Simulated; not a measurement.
# F2H2OSi: molecular dynamics

Aim: follow the molecule's vibrations and see whether its bonds hold. The start is relaxed first. Runs: 150 steps of 0.5 fs under a Nosé-Hoover thermostat at 1500 K; 150 steps of 0.5 fs under a Langevin thermostat at 300 K. SMILES of the start: O[SiH](F)F.

Program: an electronic-structure code. Level of theory: RKS PBE-D4/def2-SVPD. These are calculated values, not measurements.

## (1) The structure to begin with

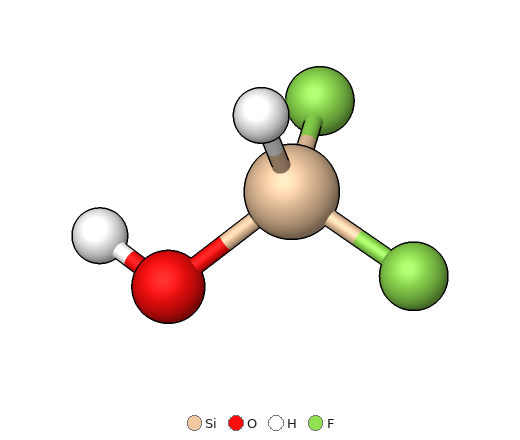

The starting structure, seen from a chosen angle (silicon light orange, oxygen red, hydrogen white, fluorine green).

Coordinates:

```xyz
6

Si    0.0000    0.0000    0.0000
O     0.0000    0.0000    1.6800
H    -0.9095   -0.2814    2.0171
F     1.4994    0.0000   -0.5295
H    -0.6877    1.1914   -0.4862
F    -0.7489   -1.2974   -0.5295
```

## (2) Preparing the start

input.yaml

```yaml
crystal:
  periodic: [false, false, false]
  atoms:
    - { symbol: Si, position_ang: [0.0, 0.0, 0.0] }
    - { symbol: O, position_ang: [0.0, 0.0, 1.68] }
    - { symbol: H, position_ang: [-0.9095, -0.2814, 2.0171] }
    - { symbol: F, position_ang: [1.4994, 0.0, -0.5295] }
    - { symbol: H, position_ang: [-0.6877, 1.1914, -0.4862] }
    - { symbol: F, position_ang: [-0.7489, -1.2974, -0.5295] }
basis:
  gaussian: { orbitals: def2-SVPD }
hamiltonian:
  xc: pbe
  dispersion: d4
relax:
  f_tol: 0.02
  max_steps: 40
```

Run with:

```
dft run input.yaml --threads 2 --pin off --max-ram 3072MiB --backend cpu --events-out ev --progress --plain --runs-dir out
```

Log, cut to the lines that bear on the results:

```text
Warning: RAYON_NUM_THREADS=2 ignored (pool sized by the plan → 2); use --threads N
[...]
Functional definition: PBE
[...]
911 factors; their error is unknown
[...]
mean field -15376.34840509 eV, -565.0703814236 hartree, gradient 8.0e-5 eV, S^2 0.000000; 0 other end points of the search recorded, 0 dependent functions left out
[...]
reference -15376.34844962 eV, -565.0703830601 hartree; 21, 21 occupied and 88, 88 virtual orbitals, 911 factors
relax step   1: F+E_penalty+E_count = -15376.43837709 eV  Δ(F+E_penalty+E_count) = +0.000e0 eV  max|allowed force component| = 1.614e0 eV/Å  Δτ_max = 0.0000 Å  (25 SCF iters, accepted)
[...]
relax step   6: F+E_penalty+E_count = -15376.59069019 eV  Δ(F+E_penalty+E_count) = -4.228e-4 eV  max|allowed force component| = 2.484e-2 eV/Å  Δτ_max = 0.0149 Å  (29 SCF iters, accepted)
[...]
relax step   7: F+E_penalty+E_count = -15376.59073411 eV  Δ(F+E_penalty+E_count) = -4.391e-5 eV  max|allowed force component| = 7.742e-3 eV/Å  Δτ_max = 0.0024 Å  (22 SCF iters, accepted)
911 factors; their error is unknown
[...]
mean field -15376.50105422 eV, -565.0759911759 hartree, gradient 1.4e-5 eV, S^2 0.000000; 1 other end points of the search recorded, 0 dependent functions left out
[...]
reference -15376.50109915 eV, -565.0759928269 hartree; 21, 21 occupied and 88, 88 virtual orbitals, 911 factors
Total energy: -15376.59077903 eV, -565.0792885019 hartree
Atom 0 at    -0.043136     0.029729     0.003988 Å, force    -0.001874    -0.000018    -0.002453 eV/Å
Atom 1 at    -0.036182     0.005099     1.659998 Å, force    -0.005162    -0.003400     0.000815 eV/Å
Atom 2 at    -0.815690    -0.329224     2.132071 Å, force     0.007742     0.002579    -0.003997 eV/Å
Atom 3 at     1.520789    -0.005981    -0.454577 Å, force    -0.003639     0.001771     0.003850 eV/Å
Atom 4 at    -0.688093     1.219548    -0.600958 Å, force     0.003112    -0.000253     0.000281 eV/Å
Atom 5 at    -0.784388    -1.306570    -0.588623 Å, force    -0.000179    -0.000679     0.001505 eV/Å
Dipole moment:    -0.413470     0.157235     0.219700 e Å
```

Wall time 17 s (2 threads of Intel Xeon Platinum 8259CL at 2.50GHz (Skylake/Cascade Lake), shared host); peak memory 0.15 GiB.

Relaxation path:

```csv
step,energy from step 1 (eV),largest force component (eV/Å)
1,0.0000,1.6138
2,-0.0986,0.9623
3,-0.1445,0.2964
4,-0.1478,0.5182
5,-0.1519,0.0908
6,-0.1523,0.0248
7,-0.1524,0.0077
```

Step 1 is the start.

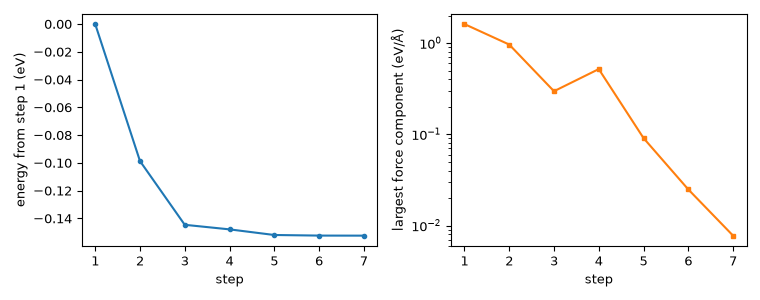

How energy and force went from step to step.

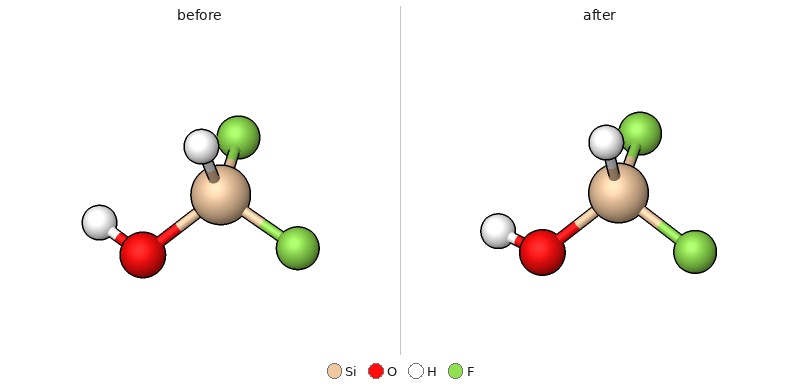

Before and after, at one scale.

After: Bond lengths: Si1–O2 1.656 Å, O2–H3 0.971 Å, Si1–F4 1.630 Å, Si1–H5 1.482 Å, Si1–F6 1.639 Å. Angles: Si1–O2–H3 119.2°, O2–Si1–F4 106.1°, O2–Si1–H5 114.9°, O2–Si1–F6 110.6°, F4–Si1–H5 108.7°, F4–Si1–F6 108.3°, H5–Si1–F6 108.1°.

## (3) Run 1

150 steps of 0.5 fs under a Nosé-Hoover thermostat at 1500 K, from the relaxed start. H is given a mass of 3.016 u.

input.yaml

```yaml
crystal:
  periodic: [false, false, false]
  atoms:
    - { symbol: Si, position_ang: [-0.043136, 0.029729, 0.003988] }
    - { symbol: O, position_ang: [-0.036182, 0.005099, 1.659998] }
    - { symbol: H, position_ang: [-0.81569, -0.329224, 2.132071] }
    - { symbol: F, position_ang: [1.520789, -0.005981, -0.454577] }
    - { symbol: H, position_ang: [-0.688093, 1.219548, -0.600958] }
    - { symbol: F, position_ang: [-0.784388, -1.30657, -0.588623] }
basis:
  gaussian: { orbitals: def2-SVPD }
hamiltonian:
  xc: pbe
  dispersion: d4
md:
  timestep: 0.5
  n_steps: 150
  ensemble: nvt_nose_hoover
  temperature: 1500.0
  initial_velocities: maxwell_boltzmann
  seed: 937219
  masses: [{ species: H, mass: 3.016 }]
```

Run with:

```
dft run input.yaml --threads 2 --pin off --max-ram 3072MiB --backend cpu --events-out ev --progress --plain --runs-dir out
```

Log, cut to the lines that bear on the results:

```text
Warning: RAYON_NUM_THREADS=2 ignored (pool sized by the plan → 2); use --threads N
[...]
[... 1 set-up line as earlier in the session ...]
[...]
911 factors; their error is unknown
[...]
mean field -15376.50105956 eV, -565.0759913722 hartree, gradient 5.6e-5 eV, S^2 0.000000; 0 other end points of the search recorded, 0 dependent functions left out
[...]
reference -15376.50110429 eV, -565.0759930158 hartree; 21, 21 occupied and 88, 88 virtual orbitals, 911 factors
md step     0: t =     0.00 fs  T =  1500.0 K  F+E_penalty+E_count = -15376.59073945 eV  E_kin = 0.775560 eV  conserved = -15375.81517945 eV  (26 SCF iters)
[...]
md step    19: t =     9.50 fs  T =   537.8 K  F+E_penalty+E_count = -15376.09123466 eV  E_kin = 0.278040 eV  conserved = -15375.81414169 eV  (31 SCF iters)
[...]
md step    38: t =    19.00 fs  T =   610.0 K  F+E_penalty+E_count = -15376.12363770 eV  E_kin = 0.315379 eV  conserved = -15375.81288778 eV  (30 SCF iters)
[...]
md step    57: t =    28.50 fs  T =   702.3 K  F+E_penalty+E_count = -15376.16274082 eV  E_kin = 0.363109 eV  conserved = -15375.81463729 eV  (30 SCF iters)
[...]
md step    74: t =    37.00 fs  T =  1185.7 K  F+E_penalty+E_count = -15376.40365853 eV  E_kin = 0.613034 eV  conserved = -15375.81505431 eV  (30 SCF iters)
md step    75: t =    37.50 fs  T =  1215.9 K  F+E_penalty+E_count = -15376.41821677 eV  E_kin = 0.628693 eV  conserved = -15375.81519621 eV  (30 SCF iters)
```

## (4) The output, continued: dynamics from the start

Output, continued, cut to the lines that bear on the results:

```text
md step    76: t =    38.00 fs  T =  1201.4 K  F+E_penalty+E_count = -15376.40930994 eV  E_kin = 0.621166 eV  conserved = -15375.81507535 eV  (30 SCF iters)
[...]
md step    94: t =    47.00 fs  T =   375.0 K  F+E_penalty+E_count = -15375.96330704 eV  E_kin = 0.193902 eV  conserved = -15375.81267480 eV  (30 SCF iters)
[...]
md step   112: t =    56.00 fs  T =   744.4 K  F+E_penalty+E_count = -15376.13640288 eV  E_kin = 0.384905 eV  conserved = -15375.81271265 eV  (30 SCF iters)
[...]
md step   130: t =    65.00 fs  T =   749.5 K  F+E_penalty+E_count = -15376.11273544 eV  E_kin = 0.387514 eV  conserved = -15375.81333166 eV  (31 SCF iters)
[...]
md step   148: t =    74.00 fs  T =  1432.1 K  F+E_penalty+E_count = -15376.43415008 eV  E_kin = 0.740447 eV  conserved = -15375.81438870 eV  (30 SCF iters)
[...]
md step   149: t =    74.50 fs  T =  1420.5 K  F+E_penalty+E_count = -15376.42478735 eV  E_kin = 0.734465 eV  conserved = -15375.81403888 eV  (30 SCF iters)
[...]
md step   150: t =    75.00 fs  T =  1388.6 K  F+E_penalty+E_count = -15376.40494012 eV  E_kin = 0.717939 eV  conserved = -15375.81370953 eV  (27 SCF iters)
Total energy: -15376.40498490 eV, -565.0724606935 hartree
Atom 0 at    -0.033386     0.039523     0.010596 Å, force    -1.839141    -0.721721    -0.332833 eV/Å
Atom 1 at    -0.038778     0.015483     1.634682 Å, force    -1.795446    -0.843283     2.640516 eV/Å
Atom 2 at    -0.824977    -0.295666     2.226593 Å, force     1.950891     0.758503    -1.663038 eV/Å
Atom 3 at     1.475293    -0.021301    -0.457523 Å, force     1.728635     0.006952    -0.507104 eV/Å
Atom 4 at    -0.657380     1.269652    -0.489091 Å, force    -0.190312     0.135893    -0.339776 eV/Å
Atom 5 at    -0.754520    -1.327754    -0.606891 Å, force     0.145374     0.663656     0.202236 eV/Å
Dipole moment:    -0.376641     0.190050     0.285776 e Å
```

Run time: 5.2 min. Hardware: 2 threads of Intel Xeon Platinum 8259CL at 2.50GHz (Skylake/Cascade Lake), shared host; peak memory 0.16 GiB.

## (5) The trajectory

The trajectory, every 8 steps (energies from step 0):

```csv
time (fs),T (K),potential energy change (meV/atom),conserved energy change (meV/atom)
0.0,1500,0.0,0.00
4.0,819,59.1,0.38
8.0,695,69.6,0.14
12.0,310,103.2,0.44
16.0,620,76.6,0.24
20.0,746,66.2,0.34
24.0,1076,38.4,0.07
28.0,707,70.9,0.12
32.0,312,105.8,0.43
36.0,1009,46.2,0.14
40.0,902,57.1,0.40
44.0,777,69.0,0.18
48.0,386,103.8,0.41
52.0,901,60.3,0.09
56.0,744,75.7,0.41
60.0,1004,55.4,0.23
64.0,685,84.9,0.38
68.0,751,81.0,0.19
72.0,1128,50.4,0.13
75.0,1389,31.0,0.24
```

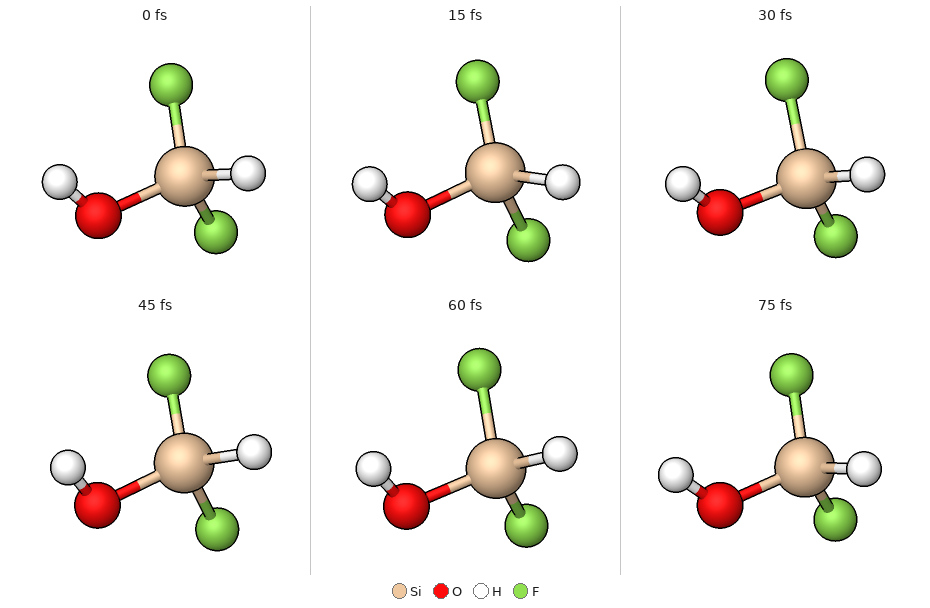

The system at six times, viewed from a chosen angle. Sticks join atoms within a bonding distance in each frame.

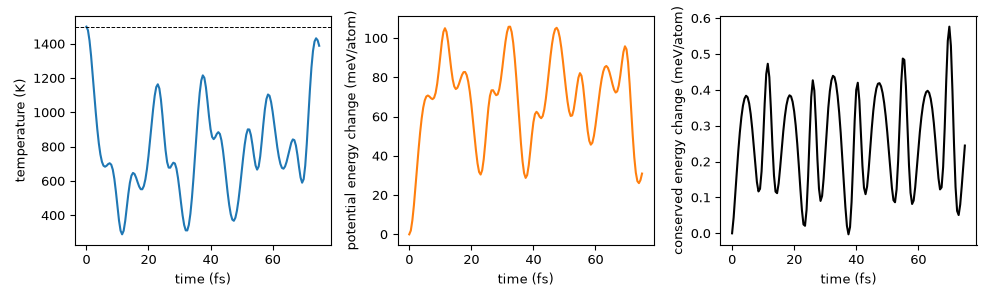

Time series of the run, each on its own scale. The dashed line is the set temperature.

[end of part 1 of 2]
